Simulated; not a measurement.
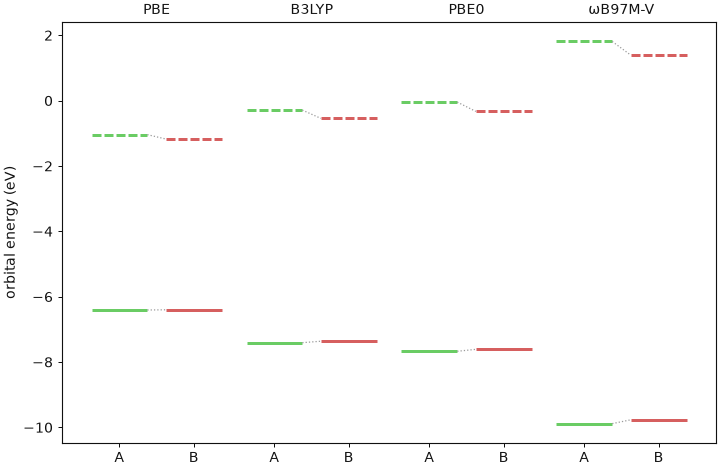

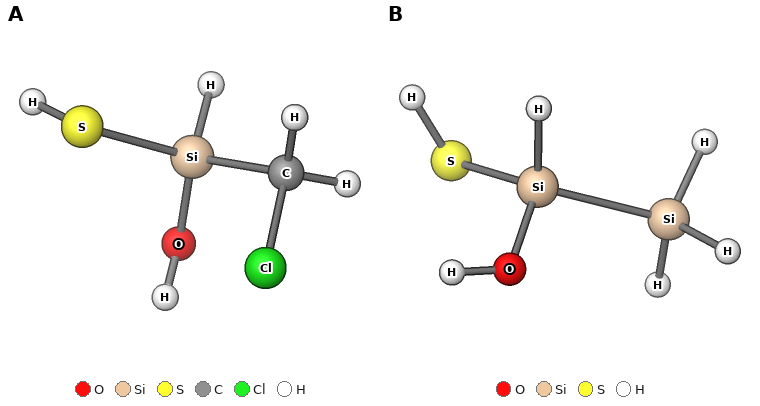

One change: A, CH₅ClOSSi (SMILES O[Si@@H](S)CCl), becomes B, Si₂H₆SO (SMILES O[Si@@H]([SiH3])S). CH₂Cl (bound through C) on Si is replaced by SiH₃. HOMO (solid) and LUMO (dashed) computed in def2-TZVPP at PBE0-D4/def2-TZVP geometries, both minima by their frequencies, gas phase. Empty levels above zero depend strongly on the basis.

What does the change do to HOMO and LUMO?

Answer. PBE: the HOMO hardly moves, the LUMO falls by 0.13 eV, and the separation goes from 5.37 to 5.23 eV. B3LYP: the HOMO rises by 0.04 eV, the LUMO falls by 0.25 eV, and the separation goes from 7.12 to 6.82 eV. PBE0: the HOMO rises by 0.06 eV, the LUMO falls by 0.29 eV, and the separation goes from 7.63 to 7.28 eV. ωB97M-V: the HOMO rises by 0.12 eV, the LUMO falls by 0.42 eV, and the separation goes from 11.70 to 11.16 eV.

Do the functionals agree on the effect?

Answer. They agree on the direction for both levels; the HOMO shift lies between 0.01 and 0.12 eV and the LUMO shift between −0.42 and −0.13 eV, while the separations themselves differ by up to 6.3 eV between functionals.

Caveats: one conformer of each flexible molecule.
